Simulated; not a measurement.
# Layer-resolved density of states of 1T-HgI₂ monolayer

The density of states of 1T-HgI₂ monolayer, projected onto the atoms of each layer (PBEsol-D3(BJ), 18 × 18 k-points in the plane). Symbols along the top name the layers, the dashed line is the valence edge. The brightest or darkest 1 % of values share one colour.

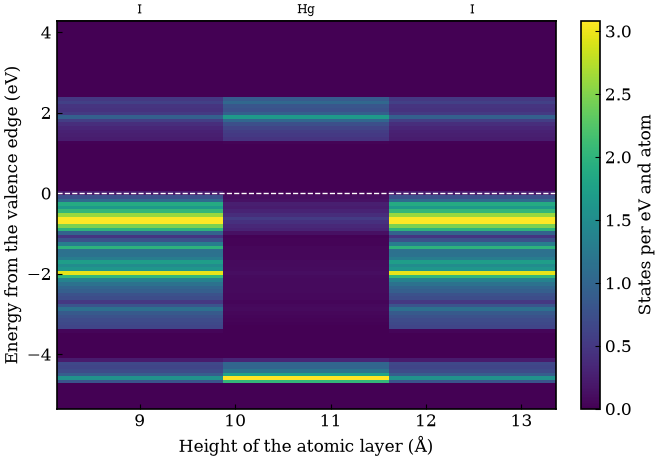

On this mesh of k-points the gap is 1.29 eV, and no layer has states in it. In the top 1 eV of the valence band the I layers at 9.0 and 12.5 Å have the most states per atom (1.83 per eV), in the lowest 1 eV of the conduction band the Hg layer at 10.7 Å (0.76). Only some of the empty bands were computed, so the map stops below the last of them and may lack states near its top. Spin–orbit coupling is left out. Whether such a sheet can be made isn't tested here.

Cost of the run (SCF, bands and DOS, PBEsol-D3(BJ), HgI2, 3 atoms, k-mesh 18×18×1, cutoff 420 eV): 21 s of wall time on 4 threads of Arm Neoverse V2, shared host.
